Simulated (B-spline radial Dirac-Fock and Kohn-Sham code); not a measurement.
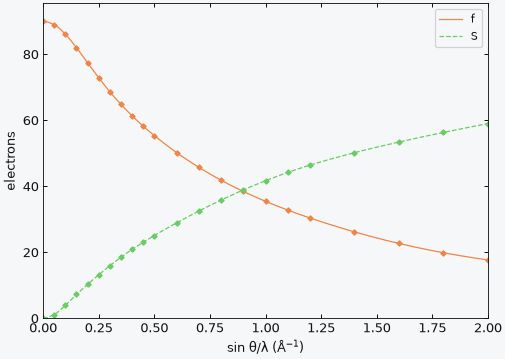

The X-ray form factor f and the incoherent scattering function S against sin θ/λ. The calculation used the spherical Dirac–Fock density (average of configuration), S by Waller and Hartree (a B-spline radial atomic code).

> The nuclear charge is 92. What is the species?

U²⁺: f(0) = 90 electrons, so the charge is 92 − 90 = +2.

> Where has f fallen to half its forward value?

Near sin θ/λ = 0.72 Å⁻¹.
